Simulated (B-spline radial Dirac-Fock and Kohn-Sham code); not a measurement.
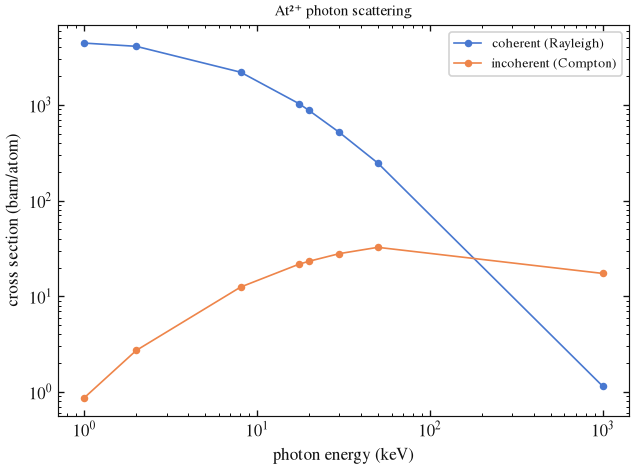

Coherent and incoherent photon scattering cross sections against photon energy, computed at the marked points and joined by straight lines. The figure is for At²⁺ ([Xe] 4f14 5d10 6s2 6p3). The calculation used Thomson × f² and Klein–Nishina × S on Dirac–Fock densities, without anomalous dispersion (a radial B-spline solver).

> Where does Compton scattering overtake Rayleigh scattering?

Between 50.0 keV and 1.00 MeV.

> What are the two cross sections at 2.000 keV?

Coherent 4110 b, incoherent 2.71 b.
